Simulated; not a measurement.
# Single-point calculation, with input and output: LaZn

System: LaZn (2 atoms in the cell).
Method: DFT PBE, scalar-relativistic, plane waves, PAW, no spin polarisation.

The structure was built on a prototype by a generator; it need not be a known phase. Figures and captions count atoms from 1; the log counts them from 0 in places.

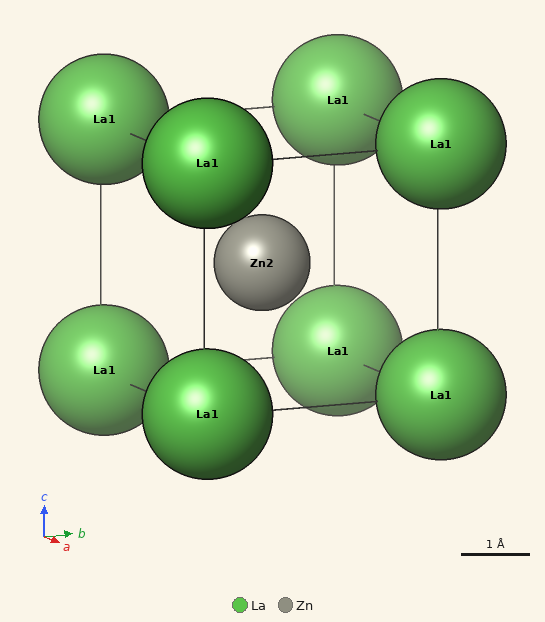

*The input geometry (spheres-only view of the cell of the calculation, set on other vectors, seen slightly off an axis; atoms are numbered from 1 in the order of the input).*

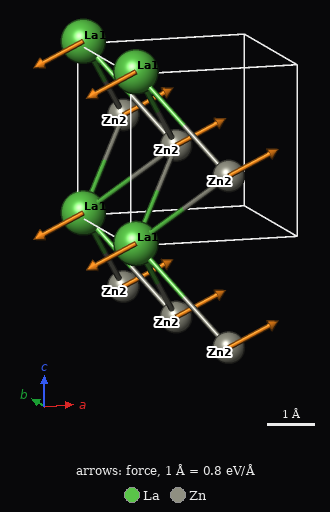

*Forces on the atoms as orange arrows (ball-and-stick view of the cell of the calculation, set on other vectors, seen slightly off an axis; bonded neighbours outside the cell are drawn too; atoms are numbered from 1 in the order of the input).*

The largest act on Zn2 (1.01 eV/Å); La1 (1.01 eV/Å). The geometry is not a stationary point of this energy.

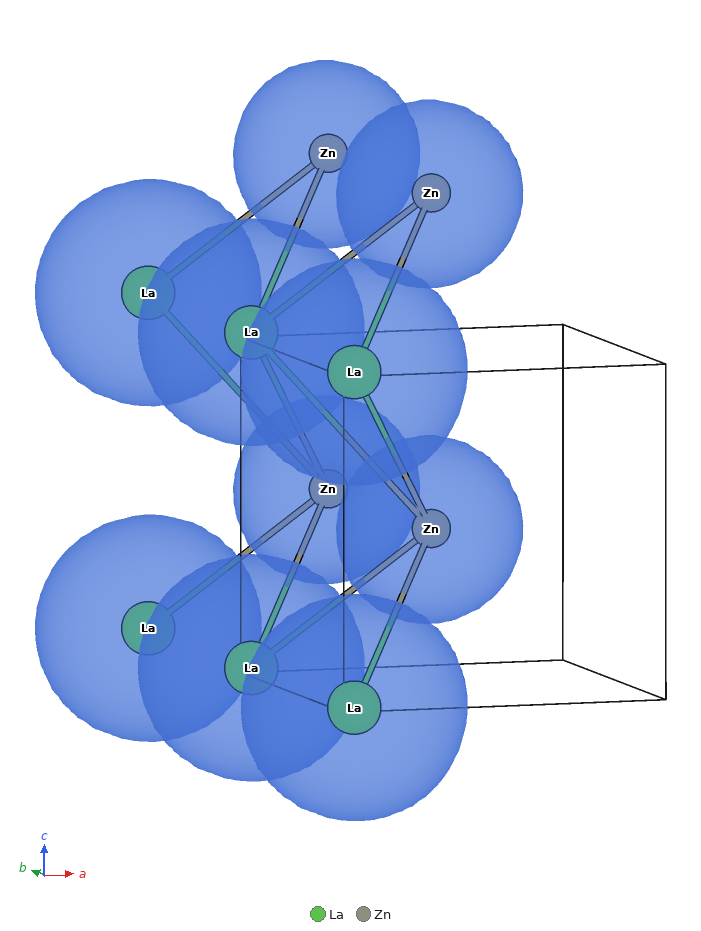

*Isosurface of the valence charge density (pseudo) at 0.3 e/Å³ (blue), seen slightly off an axis. Sticks mark near contacts. The outline is the cell set on symmetry axes.*

At this value the density breaks into separate islands; it holds about 75 % of the electrons treated as valence (semicore included). It is pinched off along the La–Zn (2.96 Å) and La–Zn (3.15 Å) contacts. On the grid the lowest density along these lines, outside the cores, is 0.2 e/Å³ (La–Zn, 2.96 Å) and 0.16 e/Å³ (La–Zn, 3.15 Å). In a PAW calculation such maps are meaningful between the atoms, not at the nuclei.

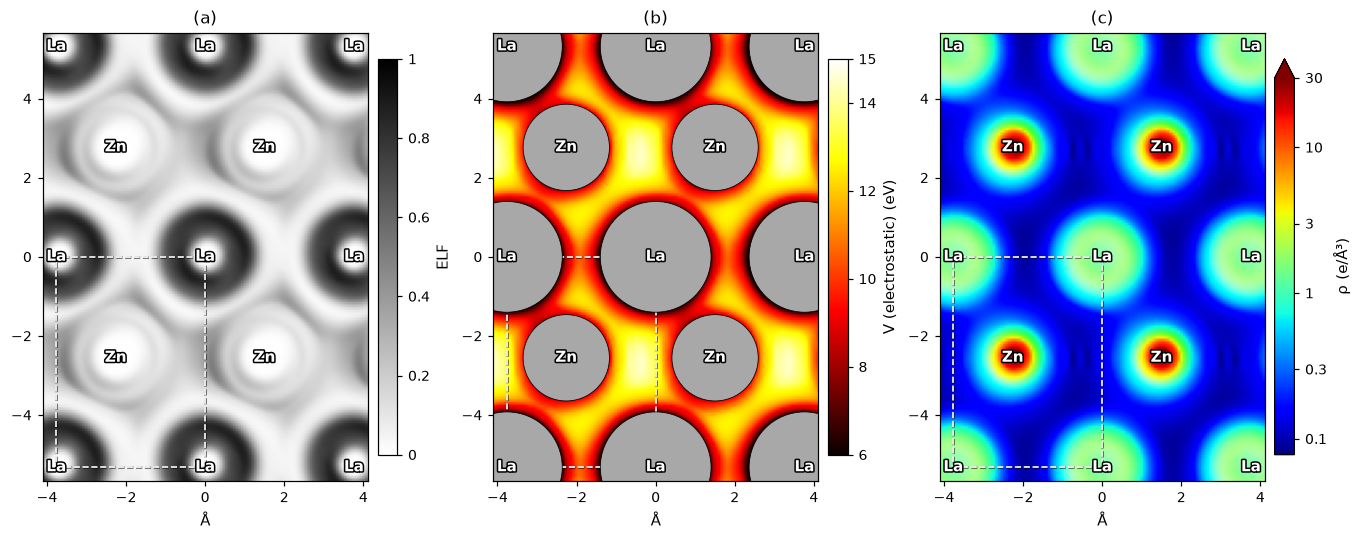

*(a) ELF; (b) electrostatic potential (local pseudopotential plus Hartree) felt by an electron; (c) valence electron density on the (011) plane of the conventional cell. Grey discs, where drawn, cover atomic cores.*

The plane passes through La and Zn nuclei. La–Zn (2.96 Å): ρ at the midpoint is about 0.21 e/Å³; the ELF is about 0.20 at the midpoint (no localised pair between them). La–Zn (3.15 Å): the density is about 0.16 e/Å³ at the midpoint; the ELF is about 0.15 at the midpoint; no localised pair between them. Away from the nuclei the density in this plane falls to 0.08 e/Å³ at its lowest. The strong features right at La lie inside the PAW spheres (semicore, d or f shells) and say nothing about bonding. Outside the cores the potential energy rises away from the atoms and is highest about 1.8 Å from the nearest atoms; outside the discs it spans about 8 eV, and its zero is arbitrary.

The input and output of the run follow.

Input
```yaml
crystal:
  lattice:
    - [3.7624591579, 0.0, 0.0]
    - [0.0, 3.7624591579, 0.0]
    - [0.0, 0.0, 3.7624591579]
  atoms:
    - { symbol: La, position: [0.0322755372, 0.0129102149, 0.0] }
    - { symbol: Zn, position: [0.4314278271, 0.4725711308, 0.5] }
basis:
  ecutwfc: 420
kpoints:
  mp_grid: { grid: [12, 12, 12] }
hamiltonian:
  xc: pbe
scf:
  occupations: { method: gaussian, width: 0.15 }
output:
  forces: true
  stress: true
  eigenvalues: true
  write_density: true
  write_potential: true
  elf: true
  volumetric_format: npy
```

Run as:
```bash
dft run input.yaml --threads 2 --pin off --max-ram 5120MiB --backend cpu --events-out ev --progress --plain --runs-dir out
```

What the program printed
```
Engine: dft, aarch64-unknown-linux-gnu
Pseudopotentials: kind: paw
Pseudopotential: La, paw, valence charge 11, recommended cutoff 420 eV (normal), La.paw
Pseudopotential: Zn, paw, valence charge 12, recommended cutoff 420 eV (normal), Zn.paw
Functional definition: PBE
  parameter kappa = 0.804
  parameter beta = 0.06672455060314922
  exchange = pbe_x(kappa = kappa, mu = beta*pi^2/3)
  correlation = pbe_c(beta = beta)
Crystal: 2 atoms, lattice volume = 53.262 Å³
Basis set: ecut = 420 eV, 1021 PW (Γ), exchange–correlation on 54×54×54 points (8 copies of the dense FFT grid, shifted against one another)
Bands: 16, of which v1, the nominal top of the filled ones, is band 12 counted from 1 (11 counted from 0)
Symmetry: 2 space group operations
Space group: Pm (ITA 6), of the structure as read, at distance tolerance 3.8e-5 Å
k-points: 518 of 1728 (time reversal used)
Non-local potential: La, projectors of the file, l = 0: 3, l = 1: 2, l = 2: 2, l = 3: 3
Non-local potential: Zn, projectors of the file, l = 0: 2, l = 1: 2, l = 2: 3, l = 3: 1
PAW form: soft (Blöchl's): semilocal exchange-correlation on the pseudo side does not see the compensation charge
PAW one-centre angular grid: La, 590 points (default); XC on 64 Gauss nodes
PAW one-centre angular grid: Zn, 590 points (default); XC on 64 Gauss nodes
Initial density: superposition of atomic densities (neutral atoms: chi_scale 0, normalization atom), corrected by the library's trained network
Initial wavefunctions: pseudopotential atomic-orbital guess
Functional: x = pbe(κ = 0.804, μ = 0.2195149727645171), c = pbe(β = 0.06672455060314922)
SCF iter   1: F=—  HF=-9569.582817 eV  |F-HF|=—  |Δ(HF+E_count)|=         —  Δρ=1.31e-3  dr2=4.76e-4  ethr=1.77e-3  ⟨swp⟩=4.6  Hψ=36605  notcnv=0
preconditioner: auto → Kerker (q_TF=auto, 2.372 Å⁻¹)  [metal: Δε(μ)=0.007 eV  Ē_g=9.910 eV  σ=0.150 eV  W_gap=0.03  n_scr=18 (ndim 8)  ℏωp=23.3 eV  f_vac=0.000  D(μ)=1.80/eV (n_scr^D=18)]
SCF iter   2: F=—  HF=-9569.582079 eV  |F-HF|=—  |Δ(HF+E_count)|=   7.38e-4  Δρ=8.76e-4  dr2=2.61e-4  ethr=2.07e-6  ⟨swp⟩=2.1  Hψ=18093  notcnv=0
SCF iter   3: F=—  HF=-9569.582271 eV  |F-HF|=—  |Δ(HF+E_count)|=   1.92e-4  Δρ=7.99e-4  dr2=1.89e-4  ethr=1.14e-6  ⟨swp⟩=2.1  Hψ=12911  notcnv=0
SCF iter   4: F=—  HF=-9569.582174 eV  |F-HF|=—  |Δ(HF+E_count)|=   9.71e-5  Δρ=1.89e-4  dr2=1.31e-5  ethr=8.23e-7  ⟨swp⟩=2.0  Hψ=10878  notcnv=0
SCF iter   5: F=—  HF=-9569.582179 eV  |F-HF|=—  |Δ(HF+E_count)|=   5.76e-6  Δρ=5.81e-5  dr2=2.10e-6  ethr=5.71e-8  ⟨swp⟩=2.0  Hψ=10938  notcnv=0
SCF iter   6: F=-9569.582179 eV  HF=-9569.582179 eV  |F-HF|=2.41e-8  |Δ(HF+E_count)|=   1.03e-8  Δρ=1.23e-5  dr2=5.85e-8  ethr=4.35e-10  ⟨swp⟩=7.2  Hψ=56630  notcnv=0
SCF 1 converged in 6 iterations: F = -9569.582179 eV  dr2 = 5.85e-8
  greatest PAW one-centre occupation: 0.982 electrons in one spin orbital (limit 2), on the Zn atom at site 1 (counted from 0), in its partial waves of l = 2
SCF converged after 6 iterations
Free energy (F): -9569.582179 eV
Harris-Foulkes:  -9569.582179 eV  (|F-HF|=2.41e-8)
Internal energy: -9569.561927 eV  (E = F + TS)
E sigma→0 (E₀):  -9569.572053 eV
Entropy (-TS):   -0.020252 eV (-10.126 meV/atom)
Fermi energy:    10.594321 eV
--- Per-component energies (eV) ---
  E_band       = -0.416514
  E_kinetic    = 323.716416
  E_local      = -2122.557720  (includes V_loc(G=0)·N_el)
  E_nonlocal   = 703.911481
  E_hartree    = 873.313330
  E_xc         = -277.216266
  E_vxc        = -200.248150  (∫ρ·V_xc dr)
  E_paw        = -7239.102768  (= ΣΔE_a)
  E_vpaw       = -451.867439  (= ΣTr[D̂ρ^β])
  E_aug_tail   = -0.000377  (compensation charges beyond the density's cutoff)
  E_ewald      = -1831.626023
  E_smearing   = -0.020252  (= −TS)
  E_closure    = 0.000000  (closes the sum)
  Σ components = -9569.582179   (vs F -9569.582179, Δ=0.00e0)
--- Forces (eV/Å), atoms counted from 1 ---
  atom   1  La    -0.91130862    -0.42542081     0.00000000
  atom   2  Zn     0.91139796     0.42546870     0.00000000
  max |Σ_I F_I| component: 8.93e-5 eV/Å
--- Stress (GPa, compression-positive) ---
        1.388743       1.475225       0.000000
        1.475225       1.985327       0.000000
        0.000000       0.000000       2.150391
  P = ⅓ Tr σ = 1.8415 GPa (18.415 kbar)
--- Band table (eV; the first three rows and the last of 518) ---
  k-point 0: bands = ["-22.1776", "-5.5811", "-5.5722", "-5.5411", "3.5030", "3.5575", "3.6294", "3.6827", "3.6843", "4.6662", "10.0212", "10.2150", "12.3158", "12.3257", "12.4064", "12.4687"]
  k-point 1: bands = ["-22.1732", "-5.6337", "-5.5755", "-5.5358", "3.5141", "3.5589", "3.6296", "3.6816", "3.6852", "4.7799", "10.0635", "10.2685", "12.2500", "12.3120", "12.3996", "12.4581"]
  k-point 2: bands = ["-22.1611", "-5.7945", "-5.5618", "-5.5217", "3.5385", "3.5688", "3.6310", "3.6783", "3.6872", "5.1019", "10.1715", "10.3401", "12.0985", "12.2593", "12.3625", "12.4368"]
  k-point 517: bands = ["-21.9870", "-6.1320", "-6.1312", "-6.0870", "3.6575", "3.6762", "3.6776", "3.7664", "3.7793", "7.9544", "8.6302", "8.6732", "9.6547", "12.4837", "12.4851", "12.4948"]
```

Summary

- outcome: converged
- space group (tolerance 0.01 Å): Pm (6)
- electrons treated: 23
- free energy: −9569.5822 eV
- Fermi energy: 10.594 eV
- gap on the k-point mesh: none (metallic)
- pressure: 1.84 GPa
- largest force (length of the vector): 1.006 eV/Å
- hardware: 2 threads of Arm Neoverse V1, 24 GiB of memory available, shared host
- wall time: 32 s (CPU time 63 s)
- peak memory: 0.72 GiB
